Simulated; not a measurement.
# linear Cu chain: one bond drawn out, part 4 of 4

Wanted: the passage from contact to tunnelling in a linear Cu chain.

DFT PBEsol, plane waves, PAW; relaxation of a chain's period (the session's first sound run).

So far, conductance of the junction (G₀): step 4 (transmission, stretch of the bond -0.2 Å, k-mesh 1×1×5) 1.12; step 8 (stretch of the bond 1.8 Å) 0.286; step 10 (stretch of the bond 2.5 Å) 0.0780; step 11 (stretch of the bond 3.3 Å, k-mesh 1×1×4) 0.0145; step 12 (stretch of the bond 4.2 Å, k-mesh 1×1×4) 0.00207.

### Step 15. The same system on other settings

This step: DFT PBEsol, plane waves, PAW; transmission of a junction in a chain; changed: scf.mixing.algorithm = "msr1", scf.mixing.beta = 0.7, scf.mixing.ndim = 8.

The atoms of the transmission run (1.2 Å) are kept and the input is varied, to see whether the result depends on it.

Input file input.yaml:

```yaml
crystal:
  lattice:
    - [7.5, 0.0, 0.0]
    - [0.0, 7.5, 0.0]
    - [0.0, 0.0, 28.2635067948]
  atoms:
    - { symbol: Cu, position: [0.5, 0.5, 0.0] }
    - { symbol: Cu, position: [0.5, 0.5, 0.079795202] }
    - { symbol: Cu, position: [0.5, 0.5, 0.159590404] }
    - { symbol: Cu, position: [0.5, 0.5, 0.239385606] }
    - { symbol: Cu, position: [0.5, 0.5, 0.319180808] }
    - { symbol: Cu, position: [0.5, 0.5, 0.39897601] }
    - { symbol: Cu, position: [0.5, 0.5, 0.521228788] }
    - { symbol: Cu, position: [0.5, 0.5, 0.60102399] }
    - { symbol: Cu, position: [0.5, 0.5, 0.680819192] }
    - { symbol: Cu, position: [0.5, 0.5, 0.760614394] }
    - { symbol: Cu, position: [0.5, 0.5, 0.840409596] }
    - { symbol: Cu, position: [0.5, 0.5, 0.920204798] }
kpoints:
  mp_grid: { grid: [1, 1, 5] }
scf:
  occupations: { method: fermi_dirac, width: 0.05 }
  mixing: { algorithm: msr1, beta: 0.7, ndim: 8 }
hamiltonian:
  xc: pbesol
output:
  transmission:
    e_range: [-2, 2]
    de: 0.035
    kmesh: [1, 1]
    reduced_basis: true
    leads: [[11, 0]]
  dos: { projected: true, e_range: [-4, 3] }
  write_potential: true
  write_density: true
  volumetric_format: npy
```

Started as:

```bash
> dft run input.yaml --threads 4 --pin off --max-ram 8192MiB --backend cpu --events-out ev --progress --plain --runs-dir out
```

Numbers of over 12 decimals in the logs are rounded to 6 here.

The log of the run:

```text
[...]
Crystal: 12 atoms, lattice volume = 1589.822 Å³
Basis set: ecut = 420 eV, 31103 PW (Γ)
Bands: 137, of which v1, the nominal top of the filled ones, is band 114 counted from 1 (113 counted from 0)
Symmetry: 16 space group operations
[...]
k-points: 3 of 5
[...]
SCF iter   1: F=—  HF=-79035.812474 eV  |F-HF|=—  |Δ(HF+E_count)|=         —  Δρ=4.97e-3  dr2=3.19e-1  ethr=1.77e-3  ⟨swp⟩=8.3  Hψ=1843  notcnv=0  defer=7
[...]
SCF iter  15: F=-79035.822167 eV  HF=-79035.822167 eV  |F-HF|=2.34e-7  |Δ(HF+E_count)|=   4.67e-8  Δρ=2.20e-6  dr2=7.14e-8  ethr=4.39e-11  ⟨swp⟩=11.3  Hψ=1422  notcnv=0
SCF 1 converged in 15 iterations: F = -79035.822167 eV  dr2 = 7.14e-8
[...]
transmission: 35 of 210 steps passed
transmission: 70 of 210 steps passed
[...]
transmission: 210 of 210 steps passed
[...]
SCF converged after 15 iterations
Free energy (F): -79035.822167 eV
[...]
Internal energy: -79035.630659 eV  (E = F + TS)
E sigma→0 (E₀):  -79035.726413 eV
Entropy (-TS):   -0.191508 eV (-15.959 meV/atom)
Fermi energy:    -3.348198 eV
[...]
--- Band table (eV) ---
  k-point 0: bands = [... 110 lower, -3.5309, -3.4881, -3.4419, -3.4366, -3.4366, -2.5500, -2.2707, -0.7841, ... 19 higher]
  k-point 1: bands = [... 110 lower, -3.5204, -3.4912, -3.4401, -3.4401, -3.3574, -2.7087, -2.0857, -1.0673, ... 19 higher]
  k-point 2: bands = [... 110 lower, -3.5042, -3.4953, -3.4472, -3.4472, -3.2169, -2.9079, -1.8078, -1.3867, ... 19 higher]
--- Transmission ---
  basis      : 497 plane waves across, 35 finite elements along
  points     : 1, standing for a mesh of 1 x 1
[...]
filled         : 46.2 meV over the level at which it is neutral
    channels       : 1.000000e0 a spin
[...]
junction   : crystal 0 to crystal 0, -0.43 to 25.58 Å
    transmission   : 6.127460e-1 a spin
[...]
conductance    : 8.6852e13 S/m² at 300 K (8.6863e13 on every other energy)
[...]
resistance     : 4.9658e-3 Ω µm² beyond half of each lead's own
```

It took 52 s on 4 threads of Arm Neoverse V1, shared host; peak memory 3 GiB; 3.2 min of CPU time.

Numbers from this step:

```yaml
energy_at_zero_smearing: -79035.7264 eV
transmission_at_the_energy_nearest_the_fermi_level_one_spin: 0.6127
step_of_the_lead_s_hamiltonian: 1.6 meV
conductance_of_the_lead_as_this_run_defines_it: 1.109 G₀
conductance_of_the_junction: 0.6305 G₀
```

Table of transmission, one spin by energy, zero at the Fermi level:

| energy (eV) | transmission, one spin |
| --- | --- |
| -2.000 | 0.127 |
| -1.790 | 0.159 |
| -1.615 | 0.186 |
| -1.405 | 0.219 |
| -1.195 | 0.263 |
| -0.985 | 0.339 |
| -0.810 | 0.454 |
| -0.600 | 0.672 |
| -0.390 | 0.786 |
| -0.215 | 1.02 |
| -0.145 | 1.29 |
| -0.005 | 0.613 |
| 0.205 | 0.634 |
| 0.415 | 0.648 |
| 0.590 | 0.660 |
| 0.800 | 0.679 |
| 1.010 | 0.701 |
| 1.185 | 0.722 |
| 1.395 | 0.749 |
| 1.605 | 0.777 |
| 1.815 | 0.806 |

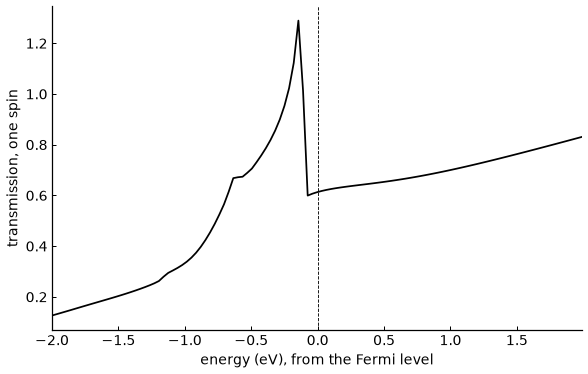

Transmission, one spin against energy.

It took 52 s against 52 s for the run it varies, and the conductance is 0.631 G₀ against 0.631 G₀.

The transmission at the energy nearest the Fermi level, one spin, channels at the energy nearest the Fermi level, one spin, step of the lead's Hamiltonian and conductance of the lead as this run defines it stay within 0.2 % plus 0.001 of the run it varies.

### Step 16. A repeat with changed settings: output.transmission.reduced_basis = false

This step: DFT PBEsol, plane waves, PAW; transmission of a junction in a chain; changed: output.transmission.reduced_basis = false.

The atoms of the transmission run (1.2 Å) are kept and the input is varied, to see whether the result depends on it.

Changes to input.yaml since step 15:

```diff
@@ -22,3 +22,2 @@
   occupations: { method: fermi_dirac, width: 0.05 }
-  mixing: { algorithm: msr1, beta: 0.7, ndim: 8 }
 hamiltonian:
@@ -30,3 +29,3 @@
     kmesh: [1, 1]
-    reduced_basis: true
+    reduced_basis: false
     leads: [[11, 0]]
```

The log of the run:

```text
[...]
Crystal: 12 atoms, lattice volume = 1589.822 Å³
Basis set: ecut = 420 eV, 31103 PW (Γ)
Bands: 137, of which v1, the nominal top of the filled ones, is band 114 counted from 1 (113 counted from 0)
Symmetry: 16 space group operations
[...]
k-points: 3 of 5
[...]
SCF iter   1: F=—  HF=-79035.812474 eV  |F-HF|=—  |Δ(HF+E_count)|=         —  Δρ=4.97e-3  dr2=3.19e-1  ethr=1.77e-3  ⟨swp⟩=8.3  Hψ=1843  notcnv=0  defer=7
[...]
SCF iter  15: F=-79035.822167 eV  HF=-79035.822167 eV  |F-HF|=4.47e-9  |Δ(HF+E_count)|=   1.43e-7  Δρ=2.01e-6  dr2=6.66e-8  ethr=4.39e-11  ⟨swp⟩=11.3  Hψ=1398  notcnv=0
SCF 1 converged in 15 iterations: F = -79035.822167 eV  dr2 = 6.66e-8
[...]
transmission: 7 of 41 steps passed
transmission: 11 of 41 steps passed
[...]
transmission: 41 of 41 steps passed
[...]
SCF converged after 15 iterations
Free energy (F): -79035.822167 eV
[...]
Internal energy: -79035.630660 eV  (E = F + TS)
E sigma→0 (E₀):  -79035.726414 eV
Entropy (-TS):   -0.191506 eV (-15.959 meV/atom)
Fermi energy:    -3.348176 eV
[...]
--- Band table (eV) ---
  k-point 0: bands = [... 110 lower, -3.5308, -3.4881, -3.4419, -3.4366, -3.4366, -2.5499, -2.2707, -0.7841, ... 19 higher]
  k-point 1: bands = [... 110 lower, -3.5204, -3.4912, -3.4401, -3.4401, -3.3574, -2.7087, -2.0857, -1.0673, ... 19 higher]
  k-point 2: bands = [... 110 lower, -3.5042, -3.4953, -3.4472, -3.4472, -3.2169, -2.9078, -1.8078, -1.3867, ... 19 higher]
--- Transmission ---
  basis      : 497 plane waves across, 41 finite elements along
  points     : 1, standing for a mesh of 1 x 1
[...]
filled         : 46.2 meV over the level at which it is neutral
    channels       : 1.000000e0 a spin
[...]
junction   : crystal 0 to crystal 0, -0.43 to 25.58 Å
    transmission   : 6.127517e-1 a spin
    conductance    : 8.6854e13 S/m² at 300 K (8.6865e13 on every other energy)
[...]
resistance     : 4.9653e-3 Ω µm² beyond half of each lead's own
```

It took 5.8 min on 4 threads; peak memory 3.6 GiB.

Numbers from this step:

| Quantity | Value |
| --- | --- |
| transmission at the energy nearest the Fermi level, one spin | 0.6128 |

Transmission, one spin against energy, zero at the Fermi level:

```
energy (eV)  transmission, one spin
    -2.0000                   0.127
    -1.7550                   0.164
    -1.5100                   0.202
    -1.2650                   0.246
    -0.9850                   0.339
    -0.7400                   0.525
    -0.4950                   0.706
    -0.2500                   0.953
    -0.1450                    1.29
    -0.0050                   0.613
     0.2400                   0.636
     0.4850                   0.652
     0.7650                   0.676
     1.0100                   0.701
     1.2550                   0.731
     1.5000                   0.763
     1.7450                   0.797
```

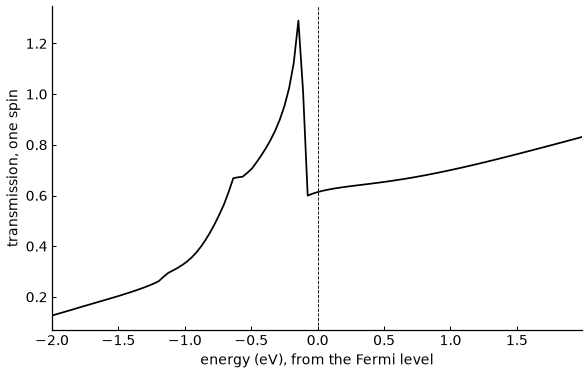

Transmission, one spin, plotted against energy.

It took 5.8 min against 52 s for the run it varies, and the conductance is 0.631 G₀ against 0.631 G₀.

The transmission at the energy nearest the Fermi level, one spin, channels at the energy nearest the Fermi level, one spin, step of the lead's Hamiltonian and conductance of the lead as this run defines it stay within 0.2 % plus 0.001 of the run it varies.

### Step 17. Outcome

- conductance, bond stretched by -0.2 Å: 1.12 G₀
- conductance, bond stretched by 0.3 Å: 1.09 G₀
- conductance, bond stretched by 0.7 Å: 0.932 G₀
- conductance, bond stretched by 1.2 Å: 0.631 G₀
- conductance, bond stretched by 1.8 Å: 0.286 G₀
- conductance, bond stretched by 2.5 Å: 0.0780 G₀
- conductance, bond stretched by 3.3 Å: 0.0145 G₀
- conductance, bond stretched by 4.2 Å: 0.00207 G₀
- mean slope of −ln G over the 4 widest gaps: 2.06 per Å, one decade in 1.12 Å

In words: The conductance falls from 1.12 G₀ to 0.00207 G₀ as the bond goes from -0.2 to 4.2 Å of stretch. If the last points tunnel through a flat barrier, the slope of 2.06 per Å, fitted over the 4 widest gaps, answers to an apparent barrier of 4.0 eV; this is no work function, since the chain's confinement and orbital character enter. The other bonds were kept at the relaxed length, so the jump to contact of a real chain is absent. Transport is coherent and elastic here: the atoms are frozen, so scattering by vibrations plays no part. One term of the program's error estimate for a conductance, of a junction or of the perfect wire, reaches 40 % in this session. Conductances of a perfect chain off the multiples of half a G0 come from band edges within the thermal window; the square box also splits pairs of bands that an isolated chain keeps degenerate, which moves such edges. The lead's cell of one atom keeps the chain straight and evenly spaced; a zigzag or dimerised form may lie lower.

[Logs are printed without paths, hosts, clocks, repeated set-up lines and the standing remarks that a program may print on its own settings, such as how far it seeks lower states.]

[Hosts, paths, dates, database ids (printed as entryN), source tags and the programs' standing remarks are cut or masked in the printed files.]
